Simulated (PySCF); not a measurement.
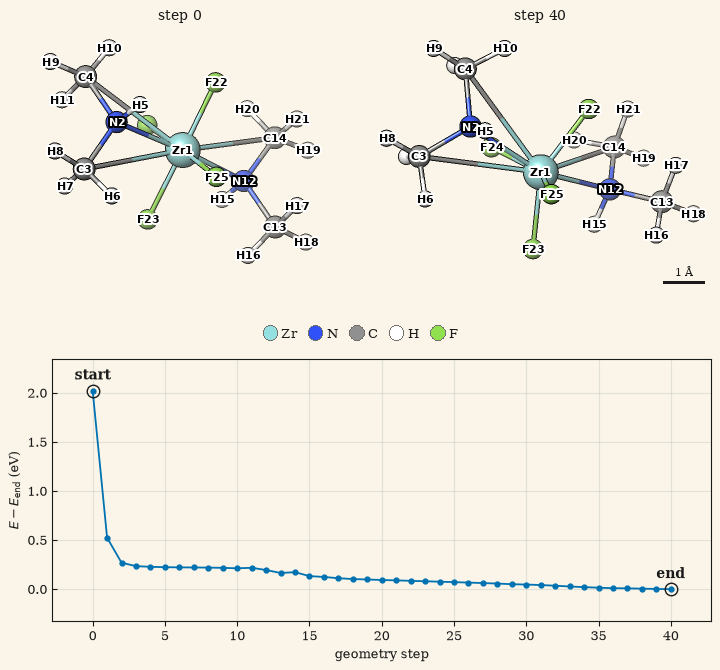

First and last geometry of a relaxation of C4H14F4N2Zr, with the history of the run. The picture is a ball-and-stick view, seen at a tilt.

The start comes from GFN2-xTB. Its atoms were then displaced at random by about 0.03 Å.

All numbers below come from PBE0-D3(BJ)/def2-SVP geometry optimisation, gas phase in PySCF. 

### Read the history and describe the run.

The relaxation stopped without meeting its thresholds, so the last structure isn't shown to be converged. After 40 geometry steps the energy has fallen by 2.024 eV. The atom that moves furthest after the best rigid fit is H16 (1.36 Å). Largest moves by element: H 1.36 Å, F 0.97 Å, C 0.91 Å, Zr 0.59 Å, N 0.26 Å. Near-neighbour distances that change, for instance: Zr1–C14 2.996 → 3.257 Å, Zr1–H17 3.119 → 3.342 Å, Zr1–C4 3.053 → 3.256 Å, Zr1–N2 2.194 → 2.386 Å. Bond angles that change, for instance: F24–Zr1–F25 177.0° → 148.7°, F22–Zr1–F23 175.4° → 147.7°, N2–Zr1–F23 94.5° → 120.6°. Cost: 14 min on 2 threads of Intel(R) Xeon(R) 6975P-C (shared host).
